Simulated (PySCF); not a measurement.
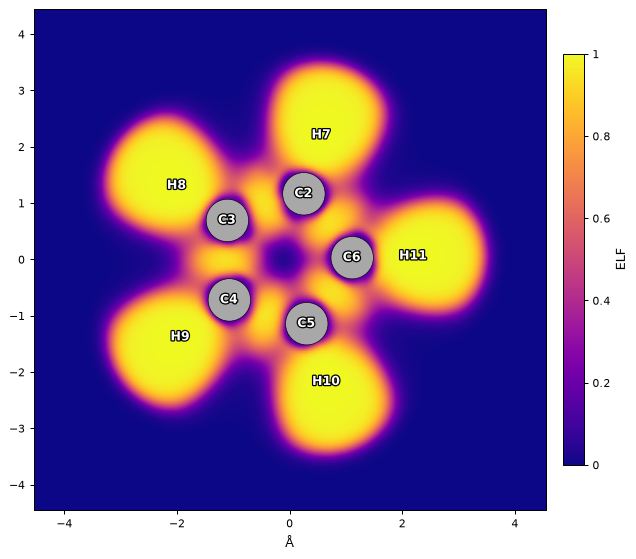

*C$_{8}$H$_{7}$O$_{3}$Ru (charge +1). ELF on the plane of atoms C3, C2 and C6. Grey discs cover the atomic cores.*

Geometry: PBE0-D3(BJ)/def2-SVP; core potentials replace the inner electrons of Ru.

The calculation used CAM-B3LYP/def2-SVPD, SCF density, gas phase, scalar-relativistic core potentials on the heavy atoms in PySCF 2.14.0.

```yaml
atoms:
  - { symbol: Ru, position_ang: [0.0440, 0.2163, -0.3510] }
  - { symbol: C, position_ang: [-0.9029, 0.5150, 1.6656] }
  - { symbol: C, position_ang: [0.2346, 1.3926, 1.5941] }
  - { symbol: C, position_ang: [1.3880, 0.5918, 1.4445] }
  - { symbol: C, position_ang: [0.9861, -0.7884, 1.4249] }
  - { symbol: C, position_ang: [-0.4281, -0.8235, 1.5892] }
  - { symbol: H, position_ang: [-1.9380, 0.8213, 1.8150] }
  - { symbol: H, position_ang: [0.2123, 2.4804, 1.6525] }
  - { symbol: H, position_ang: [2.4119, 0.9574, 1.3603] }
  - { symbol: H, position_ang: [1.6539, -1.6470, 1.3681] }
  - { symbol: H, position_ang: [-1.0445, -1.7206, 1.6492] }
  - { symbol: C, position_ang: [1.4613, 0.3811, -1.5986] }
  - { symbol: O, position_ang: [2.3283, 0.4692, -2.3258] }
  - { symbol: C, position_ang: [-0.9721, 1.4967, -1.3105] }
  - { symbol: O, position_ang: [-1.5869, 2.2767, -1.8599] }
  - { symbol: C, position_ang: [-0.7066, -1.2199, -1.4031] }
  - { symbol: O, position_ang: [-0.9202, -1.2011, -2.6772] }
  - { symbol: H, position_ang: [-0.9883, -2.1775, -0.9245] }
  - { symbol: H, position_ang: [-1.2957, -2.0271, -3.0282] }
```

Interpret the plot.

The plane passes through C and H nuclei.
C–C (1.41 Å): the ELF peaks at about 0.95 between the atoms: localised, covalent bonding.
C–H (1.09 Å): the ELF climbs to about 1 towards the hydrogen, as it does in any bond to H; an ordinary covalent bond to hydrogen.

The TDDFT CAM-B3LYP/def2-SVPD run behind this (19 atoms in its input) needed 3.5 min of wall time on one thread of Intel Xeon Platinum 8488C, with a peak memory of 2 GiB. The host was shared, so the time is rough.
